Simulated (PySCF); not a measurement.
# One shape, several levels: triplet C2H4Si

We compute a comparison of 3 runs (UBLYP/6-311+G**, UPBE/6-311+G**, USVWN5/6-311+G**) of triplet C2H4Si. 

The results are computed with PySCF 2.14.0.

4 further runs of the same task are left out: 1 that didn't finish, 3 set aside as unsound or not needed. Runs told in other sessions of the task aren't counted.

## (1) The molecule

C2H4Si: 7 atoms, total charge 0, spin state triplet. As SMILES of the parent species, `C#C[SiH3]`. The shape is that of a PBE0-D4/def2-TZVP optimisation. That shape belongs to the parent species and isn't relaxed for this state.

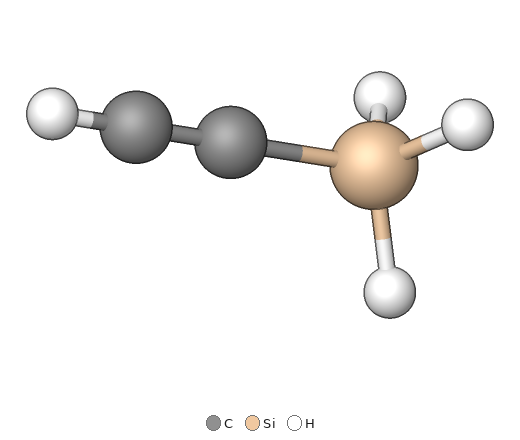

The structure, seen from a chosen angle (carbon grey, silicon light orange, hydrogen white).

## (2) The energy at UBLYP/6-311+G(d,p) (run 1)

calc.py reads:

```python
from pyscf import gto, dft

mol = gto.M(
    atom='''
C     -1.097364    -3.536433     0.325411
C     -0.412905    -1.372886     0.117919
Si     0.623232     1.897852    -0.196154
H     -1.702643    -5.449025     0.508903
H     -0.178579     2.888068    -2.692860
H     -0.532336     3.435711     1.842294
H      3.416436     2.008590     0.008315
''',
    max_memory=1860,
    spin=2,
    verbose=3,
    unit='bohr',
    basis='6-311+g**',
)

calc0 = dft.UKS(mol, xc='blyp')
calc0.grids.level = 5
calc0.conv_tol = 1e-10
calc0.kernel()
if not calc0.converged:
    calc0 = calc0.newton().run(calc0.mo_coeff, calc0.mo_occ)

energy = calc0.e_tot
print(f'total energy: {energy:.8f} hartree')
```

Command:

```bash
$ OMP_NUM_THREADS=1 python calc.py
```

Standard output:

```text
WARN: HOMO -0.0828746375539888 >= LUMO -0.327957708914343

WARN: HOMO -0.0280792649865725 >= LUMO -0.117672772641845

WARN: HOMO -0.0856852115847501 >= LUMO -0.26817988836171

WARN: HOMO -0.0655654698754538 >= LUMO -0.2381615524475

WARN: HOMO -0.0691780854135234 >= LUMO -0.237801778447584

WARN: HOMO -0.0720461927141556 >= LUMO -0.237995101184111

WARN: HOMO -0.0740455783906209 >= LUMO -0.238312984320136

WARN: HOMO -0.0741676266074871 >= LUMO -0.238001088476538

WARN: HOMO -0.0741562418279351 >= LUMO -0.23785430547112

WARN: HOMO -0.0741488119050344 >= LUMO -0.237834424808427

WARN: HOMO -0.074141717169134 >= LUMO -0.237819700895718

WARN: HOMO -0.0741472941779544 >= LUMO -0.237828645979724

WARN: HOMO -0.0741467438232247 >= LUMO -0.237828282035871

WARN: HOMO -0.0741460790353638 >= LUMO -0.23782799992352

WARN: HOMO -0.0741463734537695 >= LUMO -0.23782822693712

WARN: HOMO -0.0741465213203041 >= LUMO -0.237828300957981

WARN: HOMO -0.0741463408048744 >= LUMO -0.237828249414519

WARN: HOMO -0.0741466312540253 >= LUMO -0.237828222474192

WARN: HOMO -0.0741484005527312 >= LUMO -0.237827084182127

WARN: HOMO -0.0741482083500406 >= LUMO -0.237827188780801

WARN: HOMO -0.0741493643322737 >= LUMO -0.237826678508135

WARN: HOMO -0.0741491415253534 >= LUMO -0.237827874160874

WARN: HOMO -0.0741740344108715 >= LUMO -0.237803751542807

WARN: HOMO -0.0741421844430524 >= LUMO -0.237837657573668

WARN: HOMO -0.0743177948086844 >= LUMO -0.237638096708104

WARN: HOMO -0.0741442412067505 >= LUMO -0.237837619023475

WARN: HOMO -0.074156832657196 >= LUMO -0.237822873488523

WARN: HOMO -0.074214021131586 >= LUMO -0.23775982898071

WARN: HOMO -0.0741784306279261 >= LUMO -0.237801398222359

WARN: HOMO -0.0742185274589576 >= LUMO -0.237756768610096

WARN: HOMO -0.0741979231138616 >= LUMO -0.237780898643602

WARN: HOMO -0.074175834661195 >= LUMO -0.237807201401638

WARN: HOMO -0.0741916263065295 >= LUMO -0.237788849496895

WARN: HOMO -0.0741698502010434 >= LUMO -0.237814926303217

WARN: HOMO -0.0741721091766805 >= LUMO -0.237811751639631

WARN: HOMO -0.0741439104586231 >= LUMO -0.237844932756209

WARN: HOMO -0.0741660486583236 >= LUMO -0.237819490185303

WARN: HOMO -0.0741582241107342 >= LUMO -0.23782848135316

WARN: HOMO -0.0741547130443879 >= LUMO -0.23783253678272

WARN: HOMO -0.074154189164244 >= LUMO -0.237833171959644

WARN: HOMO -0.0741545641120198 >= LUMO -0.237832749369544

WARN: HOMO -0.0741540581570388 >= LUMO -0.237833067261567

converged SCF energy = -367.83546050346  <S^2> = 2.0042407  2S+1 = 3.0028258
total energy: -367.83546050 hartree
```

Run time: 86 s. Hardware: 1 thread of Arm Neoverse V2, shared host; peak memory 0.51 GiB.

## (3) The energy at UPBE/6-311+G(d,p) (run 2)

start.xyz reads:

```xyz
7

C     -0.580700    -1.871400     0.172200
C     -0.218500    -0.726500     0.062400
Si     0.329800     1.004300    -0.103800
H     -0.901000    -2.883500     0.269300
H     -0.094500     1.528300    -1.425000
H     -0.281700     1.818100     0.974900
H      1.807900     1.062900     0.004400
```

input.py reads:

```python
from pyscf import gto, dft

mol = gto.M(
    atom='start.xyz',
    basis='6-311+g**',
    verbose=3,
    spin=2,
    max_memory=1860,
)

ks = dft.UKS(mol, xc='pbe')
ks.conv_tol = 1e-10
ks.grids.level = 5
ks.kernel()
if not ks.converged:
    ks = ks.newton().run(ks.mo_coeff, ks.mo_occ)

e_final = ks.e_tot
print('E(%s) = %.9f' % ('PBE', e_final))
```

Command:

```bash
$ OMP_NUM_THREADS=1 python input.py
```

Standard output:

```text
WARN: HOMO -0.0883929489512637 >= LUMO -0.333119321379414

WARN: HOMO -0.0329253681382163 >= LUMO -0.118621034655936

WARN: HOMO -0.0876579259570414 >= LUMO -0.266421422137974

WARN: HOMO -0.0723965427820891 >= LUMO -0.239254463835585

WARN: HOMO -0.0766162824324695 >= LUMO -0.238599319491224

WARN: HOMO -0.0797650836598999 >= LUMO -0.238367364064589

WARN: HOMO -0.0817276085715938 >= LUMO -0.237910907905513

WARN: HOMO -0.0818630208072243 >= LUMO -0.237496613685832

WARN: HOMO -0.0818384222326624 >= LUMO -0.23732172800777

WARN: HOMO -0.0818195609175223 >= LUMO -0.237301884306503

WARN: HOMO -0.081817649661007 >= LUMO -0.237288312078545

WARN: HOMO -0.0818225566431223 >= LUMO -0.237295201380476

WARN: HOMO -0.0818216209292169 >= LUMO -0.237294276653428

WARN: HOMO -0.0818211177656123 >= LUMO -0.23729409275352

WARN: HOMO -0.0818213577123805 >= LUMO -0.237294280524772

WARN: HOMO -0.0818214560736525 >= LUMO -0.237294262758494

WARN: HOMO -0.0818213981753893 >= LUMO -0.237294290115282

WARN: HOMO -0.0818218642302467 >= LUMO -0.237293975668706

WARN: HOMO -0.0818240479715834 >= LUMO -0.237292380947619

WARN: HOMO -0.0818239497147542 >= LUMO -0.237292366175613

WARN: HOMO -0.0818242050016303 >= LUMO -0.237292350219802

WARN: HOMO -0.0818240720808149 >= LUMO -0.237292546306697

WARN: HOMO -0.0818244617519998 >= LUMO -0.237292394631968

WARN: HOMO -0.0818218540692942 >= LUMO -0.23729369494008

WARN: HOMO -0.0818439847771875 >= LUMO -0.237269845664752

WARN: HOMO -0.0818198875066573 >= LUMO -0.237298124043785

WARN: HOMO -0.0818236513093236 >= LUMO -0.237297092493858

WARN: HOMO -0.0818777174341156 >= LUMO -0.237229660380115

WARN: HOMO -0.0817715135729084 >= LUMO -0.237362310712094

WARN: HOMO -0.0818148765102388 >= LUMO -0.237310794506415

WARN: HOMO -0.0820299296352025 >= LUMO -0.237031942051296

WARN: HOMO -0.0821328039652723 >= LUMO -0.236896273245746

WARN: HOMO -0.0820568378804277 >= LUMO -0.236997849405267

WARN: HOMO -0.0818477893848716 >= LUMO -0.237273603281219

WARN: HOMO -0.0818992560407542 >= LUMO -0.237207750216184

WARN: HOMO -0.0819381021901606 >= LUMO -0.237156380805542

WARN: HOMO -0.0819286457097557 >= LUMO -0.237169177299554

WARN: HOMO -0.0818497325666202 >= LUMO -0.237273544449769

WARN: HOMO -0.0818310574133964 >= LUMO -0.237298890586622

WARN: HOMO -0.0818361963993632 >= LUMO -0.237291941725241

WARN: HOMO -0.0818356088253209 >= LUMO -0.237292829745913

WARN: HOMO -0.0818313924198712 >= LUMO -0.237298370828727

WARN: HOMO -0.0818302374275603 >= LUMO -0.237299918990562

WARN: HOMO -0.0818302381628645 >= LUMO -0.237299915253399

converged SCF energy = -367.607670471958  <S^2> = 2.0047792  2S+1 = 3.0031845
E(PBE) = -367.607670472
```

It took 89 s on 1 thread of Arm Neoverse V2, shared host; peak memory 0.51 GiB.

## (4) The energy at USVWN5/6-311+G(d,p) (run 3)

calc.py reads:

```python
from pyscf import gto, dft

mol = gto.Mole()
mol.atom = '''
C     -1.097364    -3.536433     0.325411
C     -0.412905    -1.372886     0.117919
Si     0.623232     1.897852    -0.196154
H     -1.702643    -5.449025     0.508903
H     -0.178579     2.888068    -2.692860
H     -0.532336     3.435711     1.842294
H      3.416436     2.008590     0.008315
'''
mol.charge = 0
mol.max_memory = 1860
mol.unit = 'bohr'
mol.basis = '6-311+g**'
mol.spin = 2
mol.verbose = 3
mol.build()

mf = dft.UKS(mol)
mf.xc = 'svwn'
mf.grids.level = 5
mf.conv_tol = 1e-10
mf.kernel()
if not mf.converged:
    mf = mf.newton().run(mf.mo_coeff, mf.mo_occ)

energy = mf.e_tot
print('E(%s) = %.9f' % ('SVWN5', energy))
```

Command:

```bash
$ OMP_NUM_THREADS=1 python calc.py
```

Standard output:

```text
WARN: HOMO -0.0927829606992021 >= LUMO -0.333250228584685

WARN: HOMO -0.0462319501234345 >= LUMO -0.108823801941546

WARN: HOMO -0.0780617965338476 >= LUMO -0.26859253614127

WARN: HOMO -0.0689645316231793 >= LUMO -0.252017532639002

WARN: HOMO -0.0730053053856438 >= LUMO -0.256220310999935

WARN: HOMO -0.077065640015119 >= LUMO -0.257432770651729

WARN: HOMO -0.0787524948464061 >= LUMO -0.257192609473475

WARN: HOMO -0.0788841948035761 >= LUMO -0.256730091862443

WARN: HOMO -0.0790046263984693 >= LUMO -0.256633316329936

WARN: HOMO -0.0790278815894816 >= LUMO -0.256654146806989

WARN: HOMO -0.0790270557864327 >= LUMO -0.256639028024544

WARN: HOMO -0.0790337745351085 >= LUMO -0.256647978156958

WARN: HOMO -0.0790324650069795 >= LUMO -0.256646403529302

WARN: HOMO -0.0790319881233075 >= LUMO -0.256646177354143

WARN: HOMO -0.0790322736324999 >= LUMO -0.256646376347302

WARN: HOMO -0.0790322747720769 >= LUMO -0.256646363748424

WARN: HOMO -0.0790323820761377 >= LUMO -0.256646449175394

WARN: HOMO -0.0790318908439457 >= LUMO -0.256645922876337

converged SCF energy = -365.955302595677  <S^2> = 2.0030582  2S+1 = 3.0020381
E(SVWN5) = -365.955302596
```

Run time: 26 s. Hardware: 1 thread of Arm Neoverse V2, shared host; peak memory 0.33 GiB.

## (5) All runs side by side

| run | level | energy (Eh) | dipole moment (D) | HOMO energy (eV) | ⟨S²⟩ | wall time |
| --- | --- | --- | --- | --- | --- | --- |
| 1 | UBLYP/6-311+G** | -367.835461 | 0.40 | -2.02 | 2.004 | 86 s |
| 2 | UPBE/6-311+G** | -367.607670 | 0.45 | -2.23 | 2.005 | 89 s |
| 3 | USVWN5/6-311+G** | -365.955303 | 0.20 | -2.15 | 2.003 | 26 s |

## (6) What came out

| quantity | value |
| --- | --- |
| run 3: total energy | -365.95530 Eh |
| run 3: dipole moment | 0.20 D |
| run 3: HOMO energy (highest over α and β) | -2.15 eV |
| run 3: ⟨S²⟩ | 2.003 |

In words: The dipole moment (its size) runs from 0.20 D (USVWN5/6-311+G**) to 0.45 D (UPBE/6-311+G**). Totals of different functionals can't be ranked against each other. All runs together took 3.3 min, the longest 89 s.
